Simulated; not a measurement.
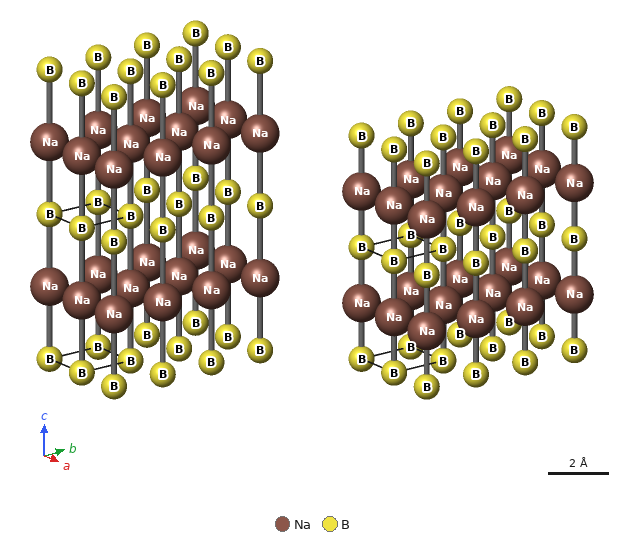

Two geometries of a crystal of NaB (a generated structure, set up in P6/mmm) (coarse preliminary run), drawn at one scale. One is the start of a relaxation, the other its converged end. The picture is a ball-and-stick view of the cell of the calculation, repeated 2 × 3 × 2 with one cell outlined, seen slightly off an axis.

Level of theory: DFT PBE, scalar-relativistic, plane waves, PAW. (plane-wave cutoff 420 eV; k-point mesh 6 × 6 × 4; occupations gaussian; smearing width 0.1 eV; no spin polarisation; cell and atoms relaxed; force threshold 0.04 eV/Å; at most 70 steps)

**Which of the two is the end point?**

The left one is the relaxed one. The atoms keep their places relative to the cell (all moves are under 0.005 Å). The drawn cell changes as follows: a = b 2.775 → 2.745 Å (−1.1 %), c 3.825 → 4.957 Å (+29.6 %); the volume changes by +26.8 %. Near-neighbour distances that change, for instance: B–Na 1.913 → 2.479 Å, Na–Na 2.775 → 2.745 Å. The space group stays P6/mmm (No. 191). The energy falls by 994 meV per atom in 8 accepted moves (10 points after the start). All forces vanish by symmetry, so only the cell relaxes. Pressure: 33.56 GPa at the start and 0.05 GPa at the end. The SCF was repeated twice at an unchanged geometry on a basis and grid sized afresh for the cell, which shifted the energy by 19.2 meV per atom at most.

Limits of the set-up: the k-point mesh is coarse for a cell with partly filled bands.

Cost: the PBE cell relaxation behind this (2 atoms in its input) took 6.9 s of wall time on one thread of Arm Neoverse V1, with a peak memory of 0.27 GiB. Command: `dft run input.yaml --threads 1 --pin off --max-ram 2560MiB --backend cpu --events-out ev --progress --plain --runs-dir out`. The host was shared, and the program was a development build.
